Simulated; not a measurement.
Geometry relaxation, with input and output: GeH3Cl2F (part 2 of 2)

The same run, continued: GeH3Cl2F; RKS PBE/def2-SVP. The input holds or restrains some coordinates. It belongs to a series of runs on one base structure; here: pulled along the bonds that form and break, towards end A.

Geometry of the input (Å):
```
Ge 0.0000  0.0000  0.0000
F  0.0000  0.0000  2.0300
Cl 2.0935  0.0000  -0.7393
H  -0.7300  1.2648  -0.5162
H  -0.7300  -1.2648  -0.5162
Cl 1.3216  1.9931  0.7946
H  0.6630  0.9998  1.9150
```

```
mean field -84292.53813422 eV, -3097.6936408980 hartree, gradient 3.4e-5 eV, S^2 0.000000; 1 other end points of the search recorded, 0 dependent functions left out
the calculation of the forces begins
reference -84292.53816621 eV, -3097.6936420736 hartree; 39, 39 occupied and 58, 58 virtual orbitals, 1063 factors
Total energy: -84292.53816621 eV, -3097.6936420736 hartree
Atom 0 at    -0.079597    -0.191345    -0.113736 Å, force    -0.159459    -0.038972    -1.439899 eV/Å
Atom 1 at     0.011218    -0.265067     1.605794 Å, force     0.137940     0.035421     1.358785 eV/Å
Atom 2 at     1.928308    -0.448203    -0.872469 Å, force    -0.019003    -0.002501    -0.000422 eV/Å
Atom 3 at    -0.653774     1.185259    -0.506355 Å, force     0.027549    -0.050278    -0.001315 eV/Å
Atom 4 at    -0.904402    -1.430956    -0.527751 Å, force    -0.009285    -0.017551     0.006974 eV/Å
Atom 5 at     1.307956     2.601510     1.311614 Å, force    -0.135140    -0.608957     0.653458 eV/Å
Atom 6 at     1.008390     1.541701     2.070803 Å, force     0.157399     0.682838    -0.577581 eV/Å
Dipole moment:    -0.370648    -0.117803    -0.098097 e Å
```

**Trajectory as extended XYZ (Å, eV, eV/Å), 8 frames, from step=1 to step=8**
```
7
Properties=species:S:1:pos:R:3:forces:R:3 step=1 energy=-84290.42985
Ge    0.0000    0.0000    0.0000    0.9096   1.0820  -0.7572
F     0.0000    0.0000    2.0300   -0.0475  -0.0859  -1.0438
Cl    2.0935    0.0000   -0.7393   -0.2111  -2.6140  -1.3881
H    -0.7300    1.2648   -0.5162   -0.4659  -0.4256   0.0290
H    -0.7300   -1.2648   -0.5162    0.1476  -0.5033   0.6750
Cl    1.3216    1.9931    0.7946   -0.6782   2.0096   3.2173
H     0.6630    0.9998    1.9150    0.3455   0.5372  -0.7321
7
Properties=species:S:1:pos:R:3:forces:R:3 step=2 energy=-84291.01947
Ge   -0.0688   -0.1059    0.0076    1.9151   2.9190   0.3222
F    -0.0661   -0.1000    1.9560    0.0254  -0.0702  -1.8356
Cl    2.0797   -0.0259   -0.7477   -1.2245  -1.6604  -0.3141
H    -0.7321    1.2514   -0.5128    0.0632  -0.9032   0.4606
H    -0.7381   -1.2866   -0.5150   -0.6992  -1.8807  -0.1143
Cl    1.3954    2.1314    0.9104   -1.0376   0.1241   2.8611
H     0.7481    1.1284    1.8696    0.9574   1.4714  -1.3801
7
Properties=species:S:1:pos:R:3:forces:R:3 step=3 energy=-84291.50679
Ge   -0.1234   -0.1883    0.0254    2.4019   4.0816   0.2218
F    -0.1448   -0.2216    1.8603    0.0863  -0.0317  -1.2345
Cl    2.0547   -0.0400   -0.7421   -1.5162  -1.2487   0.1385
H    -0.7259    1.2354   -0.5016    0.2155  -1.2128   0.6323
H    -0.7541   -1.3227   -0.5229   -1.2235  -2.7252  -0.7696
Cl    1.4576    2.2398    1.0022   -0.8723  -0.2472   2.0879
H     0.8539    1.2904    1.8466    0.9083   1.3840  -1.0765
7
Properties=species:S:1:pos:R:3:forces:R:3 step=4 energy=-84292.05865
Ge   -0.1573   -0.2254    0.0084    1.8825   2.8210  -1.6592
F    -0.1892   -0.2998    1.7398    0.1062  -0.0109   0.8705
Cl    2.0000   -0.0816   -0.7298   -1.2978  -0.8143   0.3000
H    -0.7217    1.1924   -0.4767    0.0639  -0.8533   0.4470
H    -0.7883   -1.4047   -0.5487   -0.7688  -1.7254  -0.5253
Cl    1.5289    2.3787    1.1111   -0.4906  -0.1624   1.0463
H     0.9457    1.4334    1.8638    0.5046   0.7453  -0.4792
7
Properties=species:S:1:pos:R:3:forces:R:3 step=5 energy=-84292.48352
Ge   -0.1379   -0.1796   -0.0810    0.5862  -0.0994  -1.6652
F    -0.1246   -0.2636    1.6362    0.1002   0.0348   1.4626
Cl    1.9475   -0.2696   -0.7569   -0.4612  -0.0810   0.0925
H    -0.7770    1.1565   -0.4658   -0.0804   0.1305  -0.0687
H    -0.8033   -1.4736   -0.5723   -0.1295  -0.1153  -0.0057
Cl    1.5013    2.5165    1.2406   -0.3482  -0.5299   0.6707
H     1.0122    1.5063    1.9672    0.3330   0.6603  -0.4862
7
Properties=species:S:1:pos:R:3:forces:R:3 step=6 energy=-84292.53618
Ge   -0.0895   -0.1875   -0.1041   -0.1349  -0.1205  -1.4074
F    -0.0220   -0.2748    1.6177    0.1450   0.0434   1.3136
Cl    1.9275   -0.4215   -0.8422    0.0138  -0.0019  -0.0038
H    -0.6613    1.1924   -0.4765   -0.0125  -0.0274  -0.0326
H    -0.8821   -1.4415   -0.5454   -0.0239   0.0420   0.0253
Cl    1.3297    2.6027    1.2965   -0.1553  -0.6436   0.6322
H     1.0158    1.5230    2.0219    0.1679   0.7081  -0.5272
7
Properties=species:S:1:pos:R:3:forces:R:3 step=7 energy=-84292.52729 accepted=F
Ge   -0.0796   -0.2066   -0.1348   -0.1332   0.1558  -1.4003
F     0.0501   -0.2481    1.5808    0.0915  -0.0220   1.4184
Cl    1.9250   -0.4587   -0.9050   -0.0463  -0.0440  -0.0363
H    -0.6484    1.1758   -0.5363    0.0404  -0.1315   0.0046
H    -0.9298   -1.4385   -0.5110    0.0072  -0.0626  -0.0188
Cl    1.3124    2.5812    1.3182   -0.1636  -0.5661   0.7526
H     0.9883    1.5878    2.1560    0.2040   0.6703  -0.7202
7
Properties=species:S:1:pos:R:3:forces:R:3 step=8 energy=-84292.53813
Ge   -0.0796   -0.1913   -0.1137   -0.1595  -0.0390  -1.4399
F     0.0112   -0.2651    1.6058    0.1379   0.0354   1.3588
Cl    1.9283   -0.4482   -0.8725   -0.0190  -0.0025  -0.0004
H    -0.6538    1.1853   -0.5064    0.0275  -0.0503  -0.0013
H    -0.9044   -1.4310   -0.5278   -0.0093  -0.0176   0.0070
Cl    1.3080    2.6015    1.3116   -0.1351  -0.6090   0.6535
H     1.0084    1.5417    2.0708    0.1574   0.6828  -0.5776
```

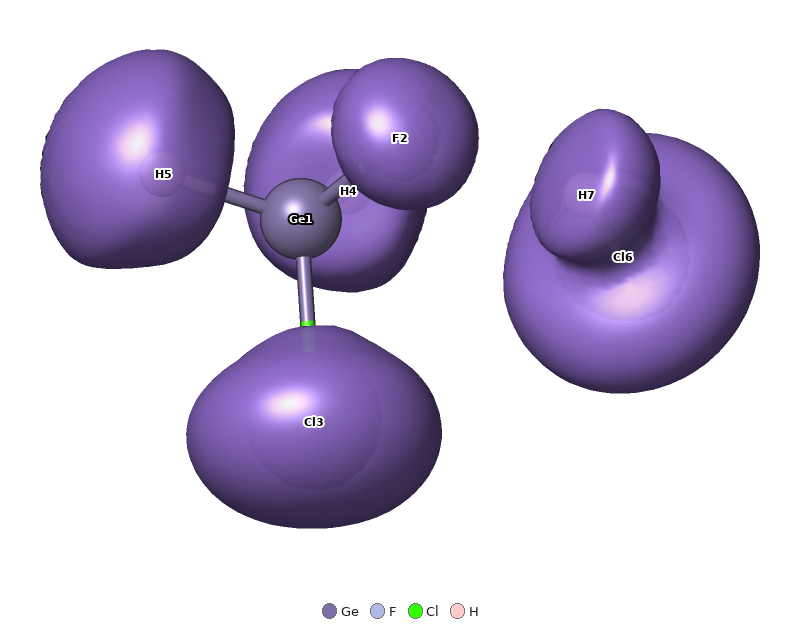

**Figure 1.** Isosurface of the electron localisation function at 0.75 (purple), seen face on. Core shells and regions of very low density are left out. Values along some short contacts: Ge–F (1.72 Å): the ELF peaks at about 0.80 in the valence shell of F, 0.6 Å from its nucleus, and is about 0.25 at the midpoint.

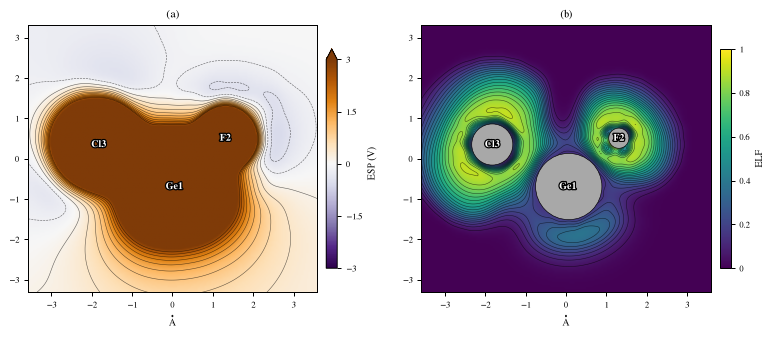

**Figure 2.** (a) electrostatic potential; (b) ELF on the plane of atoms F2, Ge1 and Cl3. Grey discs, where drawn, cover atomic cores. The section cuts through Ge, F and Cl sites. Ge–F (1.72 Å): the ELF peaks at about 0.80 in the valence shell of F, 0.6 Å from its nucleus, and is about 0.25 at the midpoint. Ge–Cl (2.16 Å): the ELF peaks at about 0.85 in the valence shell of Cl, 0.8 Å from its nucleus, and is about 0.65 at the midpoint.

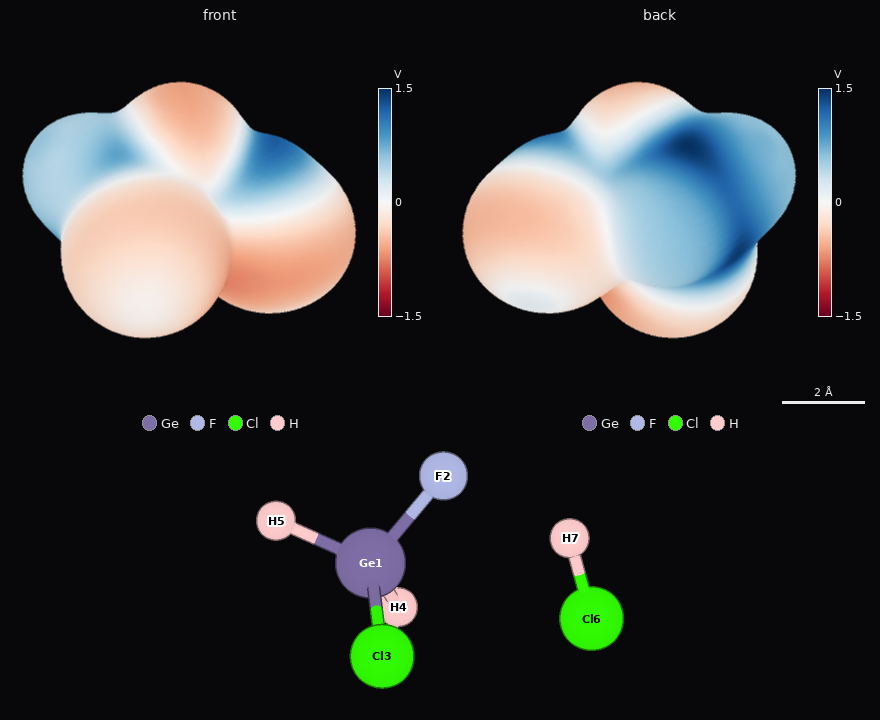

**Figure 3.** The molecular electrostatic potential painted on the density surface at 0.001 e/bohr³, seen at a tilt and from behind; the colour scale runs from red (negative) to blue (positive). The bare structure is drawn below in the same view.

Cost: the PBE/def2-SVP relaxation behind this (7 atoms in its input) took 13 s (wall time) on 2 threads of Arm Neoverse V2, with a peak memory of 0.14 GiB. Command: `dft run input.yaml --threads 2 --pin off --max-ram 3072MiB --backend cpu --events-out ev --progress --plain --runs-dir out`. The host was shared, and the program was a development build.
